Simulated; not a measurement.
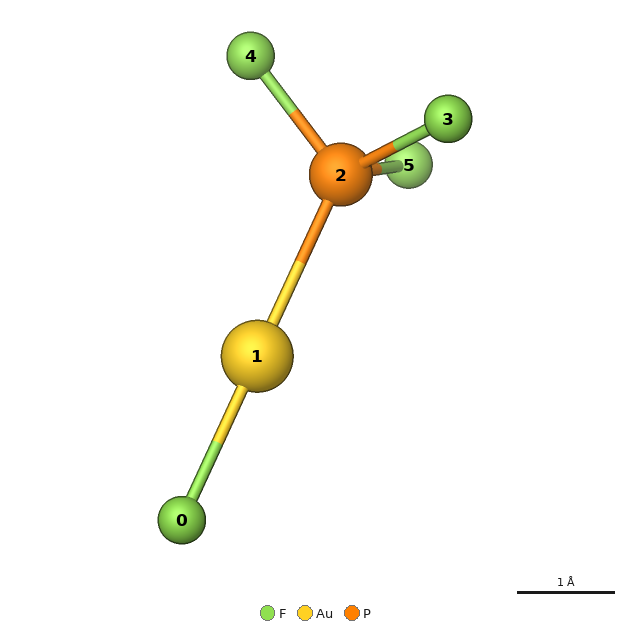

The picture shows the input geometry. Atoms are numbered from 0, in the order of the input.

Input:

```yaml
crystal:
  periodic: [false, false, false]
  atoms:
    - {symbol: F, position_ang: [0.956130, -2.891298, 1.489862]}
    - {symbol: Au, position_ang: [0.412771, -1.248197, 0.643216]}
    - {symbol: P, position_ang: [-0.189328, 0.572512, -0.295001]}
    - {symbol: F, position_ang: [-1.362905, 0.517351, -1.293722]}
    - {symbol: F, position_ang: [0.850249, 1.322086, -1.152429]}
    - {symbol: F, position_ang: [-0.666916, 1.727556, 0.608074]}
basis:
  gaussian: {orbitals: def2-SVP}
hamiltonian: {xc: {name: PBE}}
correlation: {method: rpa}
md: {timestep: 1 fs, n_steps: 50, ensemble: nvt_nose_hoover, temperature: 1000, initial_velocities: maxwell_boltzmann, seed: 641}
```

It was started with:

```sh
dft run in.yaml --threads 4 --pin off --events-out ev --progress --plain --max-ram 10444MiB
```

What the program printed:

```
Error: forces are implemented only for Hartree–Fock and Kohn–Sham states of molecules, for MP2, coupled cluster and FCI on these and for active spaces without a correction or with SC-NEVPT2: ask for no forces
```

The program refused the input.

Run time: the run behind this (6 atoms in its input) lasted 0.05 s of wall time on 4 threads of Arm Neoverse N1. The host was shared, so the time is rough. The program was a development build.
